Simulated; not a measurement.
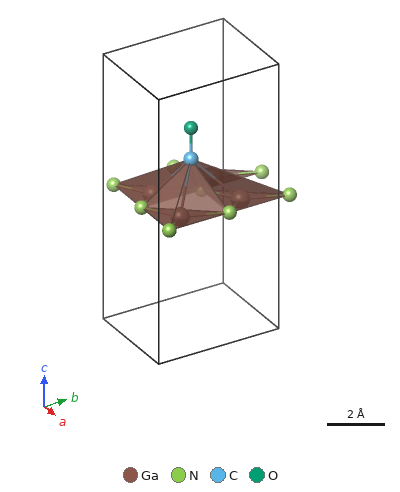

The starting structure (polyhedral view of the cell of the calculation, with the vacuum cut short, seen slightly off an axis; polyhedra are completed across the faces of the cell). An atom can appear more than once, as a periodic image.

## Geometry relaxation, with input and output: Ga$_{4}$CN$_{4}$O (part 1 of 2)

The run: geometry relaxation of Ga$_{4}$CN$_{4}$O (slab, 10 atoms in the cell). Method and program: DFT PBE+D3(BJ), scalar-relativistic, plane waves, PAW, PAW set soft_1, no spin polarisation.

The input holds or restrains some coordinates. Forces given for the steps count only the free coordinates.

Input:
```yaml
crystal:
  lattice:
    - [6.4131455964, 0.0, 0.0]
    - [-3.2065727982, 5.5539470046, 0.0]
    - [0.0, 0.0, 16.65]
  atoms:
    - { symbol: Ga, position: [0.1666666667, 0.3333333333, 0.2402402402] }
    - { symbol: Ga, position: [0.1666666667, 0.8333333333, 0.2402402402] }
    - { symbol: Ga, position: [0.6666666667, 0.3333333333, 0.2402402402] }
    - { symbol: Ga, position: [0.6666666667, 0.8333333333, 0.2402402402] }
    - { symbol: "N", position: [0.3333333333, 0.1666666667, 0.2402402402] }
    - { symbol: "N", position: [0.3333333333, 0.6666666667, 0.2402402402] }
    - { symbol: "N", position: [0.8333333333, 0.1666666667, 0.2402402402] }
    - { symbol: "N", position: [0.8333333333, 0.6666666667, 0.2402402402] }
    - { symbol: C, position: [0.5, 0.5, 0.3387387387] }
    - { symbol: O, position: [0.5, 0.5, 0.4078078078] }
basis:
  ecutwfc: 420
kpoints:
  mp_grid: { grid: [6, 6, 1] }
hamiltonian:
  xc: pbe
  pseudopotentials: { kind: paw, paw: { folder: soft_1 } }
  dispersion: d3bj
scf:
  occupations: { method: gaussian, width: 0.05 }
output:
  forces: true
  eigenvalues: true
relax:
  adjacent_minimum: "off"
  f_tol: 0.025
  max_steps: 16
  constraints: [{ sites: [0, 1, 2, 3, 4, 5, 6, 7] }, { sites: [8, 9], fix: xy }]
efield:
  axis: 3
  dipole_correction: true
  ramp_width: 0.04
```

Hardware: 1 thread of Arm Neoverse V2, 24 GiB of memory available, shared host.

Launch command:
```bash
dft run input.yaml --threads 1 --pin off --max-ram 3072MiB --backend cpu --events-out ev --progress --plain --runs-dir out
```

Output:
```
Engine: dft, aarch64-unknown-linux-gnu
Pseudopotentials: kind: paw
Pseudopotential: Ga, paw, valence charge 13, recommended cutoff 420 eV (normal), [file]
Pseudopotential: N, paw, valence charge 5, recommended cutoff 420 eV (normal), [file]
Pseudopotential: C, paw, valence charge 4, recommended cutoff 420 eV (normal), [file]
Pseudopotential: O, paw, valence charge 6, recommended cutoff 420 eV (normal), [file]
Functional definition: PBE
  parameter kappa = 0.804
  parameter beta = 0.06672455060314922
  exchange = pbe_x(kappa = kappa, mu = beta*pi^2/3)
  correlation = pbe_c(beta = beta)
Crystal: 10 atoms, lattice volume = 593.044 Å³
Basis set: ecut = 420 eV, 11695 PW (Γ), exchange–correlation on 90×90×240 points (8 copies of the dense FFT grid, shifted against one another)
Bands: 51, of which v1, the nominal top of the filled ones, is band 41 counted from 1 (40 counted from 0)
Symmetry: 6 space group operations
Space group: P3m1 (ITA 156), of the structure as read, at distance tolerance 8.4e-5 Å
k-points: 7 of 36 (time reversal used)
Non-local potential: Ga, projectors of the file, l = 0: 2, l = 1: 2, l = 2: 3, l = 3: 1
Non-local potential: N, projectors of the file, l = 0: 2, l = 1: 2, l = 2: 1
Non-local potential: C, projectors of the file, l = 0: 2, l = 1: 2, l = 2: 1
Non-local potential: O, projectors of the file, l = 0: 2, l = 1: 2, l = 2: 1
PAW form: soft (Blöchl's): semilocal exchange-correlation on the pseudo side does not see the compensation charge
PAW one-centre angular grid: Ga, 590 points (default); XC on 64 Gauss nodes
PAW one-centre angular grid: N, 110 points (default); XC on 64 Gauss nodes
PAW one-centre angular grid: C, 110 points (default); XC on 64 Gauss nodes
PAW one-centre angular grid: O, 110 points (default); XC on 64 Gauss nodes
Initial density: superposition of atomic densities (neutral atoms: chi_scale 0, normalization atom)
Initial wavefunctions: pseudopotential atomic-orbital guess
Functional: x = pbe(κ = 0.804, μ = 0.2195149727645171), c = pbe(β = 0.06672455060314922)
SCF iter   1: F=—  HF=-17497.023837 eV  |F-HF|=—  |Δ(HF+E_count)|=         —  Δρ=7.65e-2  dr2=4.28e1  ethr=3.10e-3  p=0.000 e·Å  D=6.31e-7 V/Å  ΔV_dip=-0.00 eV  dr2_dipole=1.12e-5  V_vac-E_F(+/−)=7.74/7.74 eV  ⟨swp⟩=6.7  Hψ=1545  notcnv=0  defer=2
efield: sawtooth ramp at fractional position 0.8040 (placed from the atoms, in the widest stretch of the axis that holds none; the zero of the levels goes with the place), width 0.0400; the density the first Hamiltonian is built on has a dipole p = 0.000 e·Å; the dipole correction subtracts the counter field D = 6.31e-7 V/Å, which shifts the + side's vacuum level by -0.00 eV against the − side's; the planar-averaged density in the ramp window peaks in size at 5.4e-6 e/Å³
preconditioner: auto → Resta (q_TF=auto, 1.962 Å⁻¹)  ε∞=1.8  [insulator: Δε(μ)=4.033 eV  Ē_g=15.034 eV  σ=0.050 eV  W_gap=1.00  n_scr=70 (ndim 8)  ℏωp=13.8 eV  f_vac=0.692  D(μ)=0.00/eV (n_scr^D=0)  ε∞_Penn≈1.8  vacuum switching on, ρ_ref=1.6e-2 e/Å³]
SCF iter   2: F=—  HF=-17486.948477 eV  |F-HF|=—  |Δ(HF+E_count)|=    1.01e1  Δρ=4.17e-2  dr2=7.73e0  ethr=3.10e-3  p=-0.029 e·Å  D=-8.79e-3 V/Å  ΔV_dip=0.15 eV  dr2_dipole=5.10e-2  V_vac-E_F(+/−)=4.41/4.26 eV  ⟨swp⟩=4.1  Hψ=946  notcnv=0  defer=20
SCF iter   3: F=—  HF=-17485.322537 eV  |F-HF|=—  |Δ(HF+E_count)|=    1.63e0  Δρ=1.33e-2  dr2=8.50e-1  ethr=3.10e-3  p=-0.152 e·Å  D=-4.63e-2 V/Å  ΔV_dip=0.77 eV  dr2_dipole=1.51e-2  V_vac-E_F(+/−)=5.31/4.54 eV  ⟨swp⟩=3.0  Hψ=774  notcnv=0  defer=24
SCF iter   4: F=—  HF=-17485.260399 eV  |F-HF|=—  |Δ(HF+E_count)|=   6.21e-2  Δρ=8.76e-3  dr2=4.75e-1  ethr=1.04e-3  p=-0.008 e·Å  D=-2.47e-3 V/Å  ΔV_dip=0.04 eV  dr2_dipole=3.50e-2  V_vac-E_F(+/−)=4.30/4.26 eV  ⟨swp⟩=3.3  Hψ=796  notcnv=0  defer=20
SCF iter   5: F=—  HF=-17485.177233 eV  |F-HF|=—  |Δ(HF+E_count)|=   8.32e-2  Δρ=2.37e-3  dr2=2.70e-2  ethr=5.79e-4  p=-0.106 e·Å  D=-3.23e-2 V/Å  ΔV_dip=0.54 eV  dr2_dipole=1.34e-5  V_vac-E_F(+/−)=4.50/3.97 eV  ⟨swp⟩=3.1  Hψ=779  notcnv=0  defer=20
SCF iter   6: F=—  HF=-17485.173625 eV  |F-HF|=—  |Δ(HF+E_count)|=   3.61e-3  Δρ=5.63e-4  dr2=1.20e-3  ethr=3.30e-5  p=-0.113 e·Å  D=-3.44e-2 V/Å  ΔV_dip=0.57 eV  dr2_dipole=2.02e-5  V_vac-E_F(+/−)=4.48/3.90 eV  ⟨swp⟩=2.0  Hψ=650  notcnv=0  defer=20
SCF iter   7: F=—  HF=-17485.174130 eV  |F-HF|=—  |Δ(HF+E_count)|=   5.05e-4  Δρ=2.23e-4  dr2=2.08e-4  ethr=1.46e-6  p=-0.116 e·Å  D=-3.54e-2 V/Å  ΔV_dip=0.59 eV  dr2_dipole=6.32e-7  V_vac-E_F(+/−)=4.49/3.90 eV  ⟨swp⟩=2.4  Hψ=544  notcnv=0  defer=20
SCF iter   8: F=—  HF=-17485.174293 eV  |F-HF|=—  |Δ(HF+E_count)|=   1.63e-4  Δρ=8.10e-5  dr2=4.19e-5  ethr=2.54e-7  p=-0.118 e·Å  D=-3.59e-2 V/Å  ΔV_dip=0.60 eV  dr2_dipole=5.62e-7  V_vac-E_F(+/−)=4.49/3.89 eV  ⟨swp⟩=2.0  Hψ=595  notcnv=0  defer=20
SCF iter   9: F=-17485.174295 eV  HF=-17485.174296 eV  |F-HF|=1.19e-6  |Δ(HF+E_count)|=   3.21e-6  Δρ=3.75e-5  dr2=6.83e-6  ethr=1.91e-8  p=-0.117 e·Å  D=-3.58e-2 V/Å  ΔV_dip=0.60 eV  dr2_dipole=5.32e-9  V_vac-E_F(+/−)=4.48/3.89 eV  ⟨swp⟩=17.4  Hψ=2076  notcnv=0
SCF 1 converged in 9 iterations: F = -17485.174295 eV  dr2 = 6.83e-6
  greatest PAW one-centre occupation: 0.996 electrons in one spin orbital (limit 2), on the Ga atom at site 3 (counted from 0), in its partial waves of l = 2
relax step   1: F+E_penalty+E_count = -17485.17429465 eV  Δ(F+E_penalty+E_count) = +0.000e0 eV  max|allowed force component| = 1.962e0 eV/Å  Δτ_max = 0.0000 Å  (9 SCF iters, dr2 threshold 1.56e-5 eV, accepted)
Initial density: handed on by an earlier stage of this run
Initial wavefunctions: those handed on with the density
iter 1 solved again at ethr=3.71e-4 eV; its pass at ethr=3.10e-3 eV (dr2=3.04e-1 eV) is discarded
SCF iter   1: F=—  HF=-17485.626974 eV  |F-HF|=—  |Δ(HF+E_count)|=         —  Δρ=1.34e-2  dr2=3.00e-1  ethr=3.71e-4  p=-0.117 e·Å  D=-3.58e-2 V/Å  ΔV_dip=0.60 eV  dr2_dipole=1.61e-5  V_vac-E_F(+/−)=4.63/4.03 eV  ⟨swp⟩=1.9  Hψ=1462  notcnv=0  defer=20
efield: sawtooth ramp at fractional position 0.8040 (handed on by an earlier solve), width 0.0400; the density the first Hamiltonian is built on has a dipole p = -0.117 e·Å; the dipole correction subtracts the counter field D = -3.58e-2 V/Å, which shifts the + side's vacuum level by +0.60 eV against the − side's; the planar-averaged density in the ramp window peaks in size at 5.0e-6 e/Å³
preconditioner: auto → Resta (q_TF=auto, 1.962 Å⁻¹)  ε∞=1.9  [insulator: Δε(μ)=2.487 eV  Ē_g=14.649 eV  σ=0.050 eV  W_gap=1.00  n_scr=70 (ndim 8)  ℏωp=13.8 eV  f_vac=0.723  D(μ)=0.00/eV (n_scr^D=0)  ε∞_Penn≈1.9  vacuum switching on, ρ_ref=1.6e-2 e/Å³]
SCF iter   2: F=—  HF=-17485.601459 eV  |F-HF|=—  |Δ(HF+E_count)|=   2.55e-2  Δρ=7.11e-3  dr2=8.95e-2  ethr=3.66e-4  p=-0.117 e·Å  D=-3.58e-2 V/Å  ΔV_dip=0.60 eV  dr2_dipole=5.77e-4  V_vac-E_F(+/−)=4.65/4.06 eV  ⟨swp⟩=2.0  Hψ=664  notcnv=0  defer=20
SCF iter   3: F=—  HF=-17485.601006 eV  |F-HF|=—  |Δ(HF+E_count)|=   4.53e-4  Δρ=3.73e-3  dr2=4.82e-2  ethr=1.09e-4  p=-0.089 e·Å  D=-2.72e-2 V/Å  ΔV_dip=0.45 eV  dr2_dipole=9.31e-4  V_vac-E_F(+/−)=4.51/4.05 eV  ⟨swp⟩=2.0  Hψ=686  notcnv=0  defer=22
SCF iter   4: F=—  HF=-17485.594313 eV  |F-HF|=—  |Δ(HF+E_count)|=   6.69e-3  Δρ=5.58e-4  dr2=2.17e-3  ethr=5.88e-5  p=-0.108 e·Å  D=-3.30e-2 V/Å  ΔV_dip=0.55 eV  dr2_dipole=1.91e-4  V_vac-E_F(+/−)=4.59/4.04 eV  ⟨swp⟩=2.0  Hψ=723  notcnv=0  defer=22
SCF iter   5: F=—  HF=-17485.593881 eV  |F-HF|=—  |Δ(HF+E_count)|=   4.32e-4  Δρ=1.86e-4  dr2=1.24e-4  ethr=2.64e-6  p=-0.101 e·Å  D=-3.07e-2 V/Å  ΔV_dip=0.51 eV  dr2_dipole=4.74e-7  V_vac-E_F(+/−)=4.55/4.04 eV  ⟨swp⟩=2.0  Hψ=447  notcnv=0  defer=22
SCF iter   6: F=-17485.593866 eV  HF=-17485.593879 eV  |F-HF|=1.35e-5  |Δ(HF+E_count)|=   1.66e-6  Δρ=8.11e-5  dr2=2.60e-5  ethr=1.22e-7  p=-0.100 e·Å  D=-3.06e-2 V/Å  ΔV_dip=0.51 eV  dr2_dipole=3.39e-7  V_vac-E_F(+/−)=4.56/4.05 eV  ⟨swp⟩=12.0  Hψ=1733  notcnv=0
SCF 2 converged in 6 iterations: F = -17485.593866 eV  dr2 = 2.60e-5
[... from here on the iterations of each SCF are left out, up to the last one ...]
relax step   2: F+E_penalty+E_count = -17485.59386592 eV  Δ(F+E_penalty+E_count) = -4.196e-1 eV  max|allowed force component| = 1.582e0 eV/Å  Δτ_max = 0.1955 Å  (6 SCF iters, dr2 threshold 1.00e-4 eV, accepted)
efield: sawtooth ramp at fractional position 0.8040 (handed on by an earlier solve), width 0.0400; the density the first Hamiltonian is built on has a dipole p = -0.100 e·Å; the dipole correction subtracts the counter field D = -3.06e-2 V/Å, which shifts the + side's vacuum level by +0.51 eV against the − side's; the planar-averaged density in the ramp window peaks in size at 5.0e-6 e/Å³
preconditioner: auto → Resta (q_TF=auto, 1.962 Å⁻¹)  ε∞=1.9  [insulator: Δε(μ)=2.602 eV  Ē_g=14.620 eV  σ=0.050 eV  W_gap=1.00  n_scr=70 (ndim 8)  ℏωp=13.8 eV  f_vac=0.720  D(μ)=0.00/eV (n_scr^D=0)  ε∞_Penn≈1.9  vacuum switching on, ρ_ref=1.6e-2 e/Å³]
SCF 3 converged in 6 iterations: F = -17485.877996 eV  dr2 = 2.95e-5
relax step   3: F+E_penalty+E_count = -17485.87799607 eV  Δ(F+E_penalty+E_count) = -2.841e-1 eV  max|allowed force component| = 6.698e-1 eV/Å  Δτ_max = 0.1961 Å  (6 SCF iters, dr2 threshold 1.00e-4 eV, accepted)
efield: sawtooth ramp at fractional position 0.8040 (handed on by an earlier solve), width 0.0400; the density the first Hamiltonian is built on has a dipole p = -0.073 e·Å; the dipole correction subtracts the counter field D = -2.23e-2 V/Å, which shifts the + side's vacuum level by +0.37 eV against the − side's; the planar-averaged density in the ramp window peaks in size at 5.1e-6 e/Å³
preconditioner: auto → Resta (q_TF=auto, 1.962 Å⁻¹)  ε∞=1.9  [insulator: Δε(μ)=2.536 eV  Ē_g=14.568 eV  σ=0.050 eV  W_gap=1.00  n_scr=70 (ndim 8)  ℏωp=13.8 eV  f_vac=0.716  D(μ)=0.00/eV (n_scr^D=0)  ε∞_Penn≈1.9  vacuum switching on, ρ_ref=1.5e-2 e/Å³]
SCF 4 converged in 6 iterations: F = -17486.070746 eV  dr2 = 3.09e-5
relax step   4: F+E_penalty+E_count = -17486.07074639 eV  Δ(F+E_penalty+E_count) = -1.928e-1 eV  max|allowed force component| = 4.536e-1 eV/Å  Δτ_max = 0.1949 Å  (6 SCF iters, dr2 threshold 8.05e-5 eV, accepted)
efield: sawtooth ramp at fractional position 0.8040 (handed on by an earlier solve), width 0.0400; the density the first Hamiltonian is built on has a dipole p = -0.053 e·Å; the dipole correction subtracts the counter field D = -1.63e-2 V/Å, which shifts the + side's vacuum level by +0.27 eV against the − side's; the planar-averaged density in the ramp window peaks in size at 5.0e-6 e/Å³
preconditioner: auto → Resta (q_TF=auto, 1.962 Å⁻¹)  ε∞=1.9  [insulator: Δε(μ)=2.470 eV  Ē_g=14.542 eV  σ=0.050 eV  W_gap=1.00  n_scr=70 (ndim 8)  ℏωp=13.8 eV  f_vac=0.712  D(μ)=0.00/eV (n_scr^D=0)  ε∞_Penn≈1.9  vacuum switching on, ρ_ref=1.5e-2 e/Å³]
SCF 5 converged in 6 iterations: F = -17486.181150 eV  dr2 = 3.36e-5
relax step   5: F+E_penalty+E_count = -17486.18115004 eV  Δ(F+E_penalty+E_count) = -1.104e-1 eV  max|allowed force component| = 1.034e0 eV/Å  Δτ_max = 0.2000 Å  (6 SCF iters, dr2 threshold 3.69e-5 eV, accepted)
efield: sawtooth ramp at fractional position 0.8040 (handed on by an earlier solve), width 0.0400; the density the first Hamiltonian is built on has a dipole p = -0.026 e·Å; the dipole correction subtracts the counter field D = -7.79e-3 V/Å, which shifts the + side's vacuum level by +0.13 eV against the − side's; the planar-averaged density in the ramp window peaks in size at 4.9e-6 e/Å³
preconditioner: auto → Resta (q_TF=auto, 1.962 Å⁻¹)  ε∞=1.9  [insulator: Δε(μ)=2.414 eV  Ē_g=14.481 eV  σ=0.050 eV  W_gap=1.00  n_scr=70 (ndim 8)  ℏωp=13.8 eV  f_vac=0.709  D(μ)=0.00/eV (n_scr^D=0)  ε∞_Penn≈1.9  vacuum switching on, ρ_ref=1.5e-2 e/Å³]
SCF 6 converged in 6 iterations: F = -17486.247009 eV  dr2 = 1.60e-5
relax step   6: F+E_penalty+E_count = -17486.24700868 eV  Δ(F+E_penalty+E_count) = -6.586e-2 eV  max|allowed force component| = 1.231e-1 eV/Å  Δτ_max = 0.1946 Å  (6 SCF iters, dr2 threshold 1.00e-4 eV, accepted)
efield: sawtooth ramp at fractional position 0.8040 (handed on by an earlier solve), width 0.0400; the density the first Hamiltonian is built on has a dipole p = -0.015 e·Å; the dipole correction subtracts the counter field D = -4.60e-3 V/Å, which shifts the + side's vacuum level by +0.08 eV against the − side's; the planar-averaged density in the ramp window peaks in size at 5.0e-6 e/Å³
preconditioner: auto → Resta (q_TF=auto, 1.962 Å⁻¹)  ε∞=1.9  [insulator: Δε(μ)=2.364 eV  Ē_g=14.443 eV  σ=0.050 eV  W_gap=1.00  n_scr=70 (ndim 8)  ℏωp=13.8 eV  f_vac=0.706  D(μ)=0.00/eV (n_scr^D=0)  ε∞_Penn≈1.9  vacuum switching on, ρ_ref=1.5e-2 e/Å³]
SCF 7 converged in 8 iterations: F = -17486.280034 eV  dr2 = 1.78e-7
relax step   7: F+E_penalty+E_count = -17486.28003416 eV  Δ(F+E_penalty+E_count) = -3.303e-2 eV  max|allowed force component| = 2.853e-1 eV/Å  Δτ_max = 0.1947 Å  (8 SCF iters, dr2 threshold 9.47e-7 eV, accepted)
efield: sawtooth ramp at fractional position 0.8040 (handed on by an earlier solve), width 0.0400; the density the first Hamiltonian is built on has a dipole p = -0.002 e·Å; the dipole correction subtracts the counter field D = -5.18e-4 V/Å, which shifts the + side's vacuum level by +0.01 eV against the − side's; the planar-averaged density in the ramp window peaks in size at 4.9e-6 e/Å³
preconditioner: auto → Resta (q_TF=auto, 1.962 Å⁻¹)  ε∞=1.9  [insulator: Δε(μ)=2.322 eV  Ē_g=14.415 eV  σ=0.050 eV  W_gap=1.00  n_scr=70 (ndim 8)  ℏωp=13.8 eV  f_vac=0.703  D(μ)=0.00/eV (n_scr^D=0)  ε∞_Penn≈1.9  vacuum switching on, ρ_ref=1.5e-2 e/Å³]
SCF 8 converged in 8 iterations: F = -17486.294089 eV  dr2 = 2.45e-7
relax step   8: F+E_penalty+E_count = -17486.29408950 eV  Δ(F+E_penalty+E_count) = -1.406e-2 eV  max|allowed force component| = 9.362e-2 eV/Å  Δτ_max = 0.1968 Å  (8 SCF iters, dr2 threshold 5.09e-6 eV, accepted)
efield: sawtooth ramp at fractional position 0.8040 (handed on by an earlier solve), width 0.0400; the density the first Hamiltonian is built on has a dipole p = 0.011 e·Å; the dipole correction subtracts the counter field D = 3.47e-3 V/Å, which shifts the + side's vacuum level by -0.06 eV against the − side's; the planar-averaged density in the ramp window peaks in size at 4.6e-6 e/Å³
preconditioner: auto → Resta (q_TF=auto, 1.962 Å⁻¹)  ε∞=1.9  [insulator: Δε(μ)=2.304 eV  Ē_g=14.387 eV  σ=0.050 eV  W_gap=1.00  n_scr=70 (ndim 8)  ℏωp=13.8 eV  f_vac=0.702  D(μ)=0.00/eV (n_scr^D=0)  ε∞_Penn≈1.9  vacuum switching on, ρ_ref=1.5e-2 e/Å³]
SCF 9 converged in 7 iterations: F = -17486.296041 eV  dr2 = 1.04e-7
relax step   9: F+E_penalty+E_count = -17486.29604099 eV  Δ(F+E_penalty+E_count) = -1.951e-3 eV  max|allowed force component| = 8.603e-3 eV/Å  Δτ_max = 0.0883 Å  (7 SCF iters, dr2 threshold 9.44e-7 eV, accepted)
efield: sawtooth ramp at fractional position 0.8040 (handed on by an earlier solve), width 0.0400; the density the first Hamiltonian is built on has a dipole p = 0.016 e·Å; the dipole correction subtracts the counter field D = 4.93e-3 V/Å, which shifts the + side's vacuum level by -0.08 eV against the − side's; the planar-averaged density in the ramp window peaks in size at 4.8e-6 e/Å³
preconditioner: auto → Resta (q_TF=auto, 1.962 Å⁻¹)  ε∞=1.9  [insulator: Δε(μ)=2.304 eV  Ē_g=14.380 eV  σ=0.050 eV  W_gap=1.00  n_scr=70 (ndim 8)  ℏωp=13.8 eV  f_vac=0.702  D(μ)=0.00/eV (n_scr^D=0)  ε∞_Penn≈1.9  vacuum switching on, ρ_ref=1.5e-2 e/Å³]
SCF 10 converged in 2 iterations: F = -17486.296041 eV  dr2 = 3.80e-8
relax step  10: F+E_penalty+E_count = -17486.29604102 eV  Δ(F+E_penalty+E_count) = -2.214e-8 eV  max|allowed force component| = 8.226e-3 eV/Å  Δτ_max = 0.0000 Å  (2 SCF iters, accepted)
SCF iter   1: F=—  HF=-17486.298119 eV  |F-HF|=—  |Δ(HF+E_count)|=         —  Δρ=2.95e-3  dr2=1.36e-2  ethr=1.60e-4  p=0.016 e·Å  D=4.93e-3 V/Å  ΔV_dip=-0.08 eV  dr2_dipole=1.03e-5  V_vac-E_F(+/−)=4.08/4.16 eV  ⟨swp⟩=3.7  Hψ=950  notcnv=0  defer=19
efield: sawtooth ramp at fractional position 0.8040 (handed on by an earlier solve), width 0.0400; the density the first Hamiltonian is built on has a dipole p = 0.016 e·Å; the dipole correction subtracts the counter field D = 4.93e-3 V/Å, which shifts the + side's vacuum level by -0.08 eV against the − side's; the planar-averaged density in the ramp window peaks in size at 5.0e-6 e/Å³
preconditioner: auto → Resta (q_TF=auto, 1.962 Å⁻¹)  ε∞=1.9  [insulator: Δε(μ)=2.298 eV  Ē_g=14.379 eV  σ=0.050 eV  W_gap=1.00  n_scr=70 (ndim 8)  ℏωp=13.8 eV  f_vac=0.701  D(μ)=0.00/eV (n_scr^D=0)  ε∞_Penn≈1.9  vacuum switching on, ρ_ref=1.5e-2 e/Å³]
SCF iter   2: F=—  HF=-17486.296740 eV  |F-HF|=—  |Δ(HF+E_count)|=   1.38e-3  Δρ=1.51e-3  dr2=4.06e-3  ethr=1.66e-5  p=0.013 e·Å  D=3.83e-3 V/Å  ΔV_dip=-0.06 eV  dr2_dipole=3.92e-5  V_vac-E_F(+/−)=4.09/4.16 eV  ⟨swp⟩=2.0  Hψ=716  notcnv=0  defer=19
SCF iter   3: F=—  HF=-17486.296696 eV  |F-HF|=—  |Δ(HF+E_count)|=   4.36e-5  Δρ=8.23e-4  dr2=2.33e-3  ethr=4.95e-6  p=0.021 e·Å  D=6.26e-3 V/Å  ΔV_dip=-0.10 eV  dr2_dipole=3.17e-5  V_vac-E_F(+/−)=4.06/4.16 eV  ⟨swp⟩=2.0  Hψ=632  notcnv=0  defer=19
SCF iter   4: F=—  HF=-17486.296325 eV  |F-HF|=—  |Δ(HF+E_count)|=   3.71e-4  Δρ=5.96e-5  dr2=9.22e-6  ethr=2.84e-6  p=0.018 e·Å  D=5.38e-3 V/Å  ΔV_dip=-0.09 eV  dr2_dipole=9.40e-8  V_vac-E_F(+/−)=4.07/4.16 eV  ⟨swp⟩=2.0  Hψ=555  notcnv=0  defer=19
SCF iter   5: F=—  HF=-17486.296261 eV  |F-HF|=—  |Δ(HF+E_count)|=   6.38e-5  Δρ=1.68e-5  dr2=1.40e-6  ethr=1.12e-8  p=0.018 e·Å  D=5.48e-3 V/Å  ΔV_dip=-0.09 eV  dr2_dipole=2.60e-8  V_vac-E_F(+/−)=4.07/4.16 eV  ⟨swp⟩=2.0  Hψ=631  notcnv=0  defer=19
SCF iter   6: F=—  HF=-17486.296262 eV  |F-HF|=—  |Δ(HF+E_count)|=   7.18e-8  Δρ=9.88e-6  dr2=6.85e-7  ethr=1.70e-9  p=0.018 e·Å  D=5.46e-3 V/Å  ΔV_dip=-0.09 eV  dr2_dipole=4.84e-10  V_vac-E_F(+/−)=4.07/4.16 eV  ⟨swp⟩=2.0  Hψ=584  notcnv=0  defer=19
SCF iter   7: F=-17486.296261 eV  HF=-17486.296261 eV  |F-HF|=5.18e-9  |Δ(HF+E_count)|=   1.26e-7  Δρ=1.56e-6  dr2=9.84e-9  ethr=1.22e-10  p=0.018 e·Å  D=5.45e-3 V/Å  ΔV_dip=-0.09 eV  dr2_dipole=1.62e-11  V_vac-E_F(+/−)=4.07/4.16 eV  ⟨swp⟩=9.4  Hψ=1627  notcnv=0
SCF 11 converged in 7 iterations: F = -17486.296261 eV  dr2 = 9.84e-9
relax step  11: F+E_penalty+E_count = -17486.29626142 eV  Δ(F+E_penalty+E_count) = -2.204e-4 eV  max|allowed force component| = 1.392e-2 eV/Å  Δτ_max = 0.0371 Å  (7 SCF iters, accepted)
```

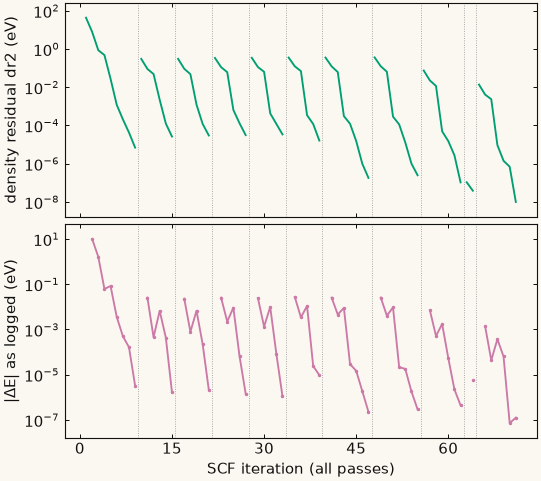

Convergence of the self-consistent field: density residual dr2 and size of the energy change against the SCF iteration. The dotted lines part the SCF passes of the relaxation: geometry steps, rejected trials and re-solves on a re-selected basis. The 11 passes take 2 to 9 iterations each, 71 in all.
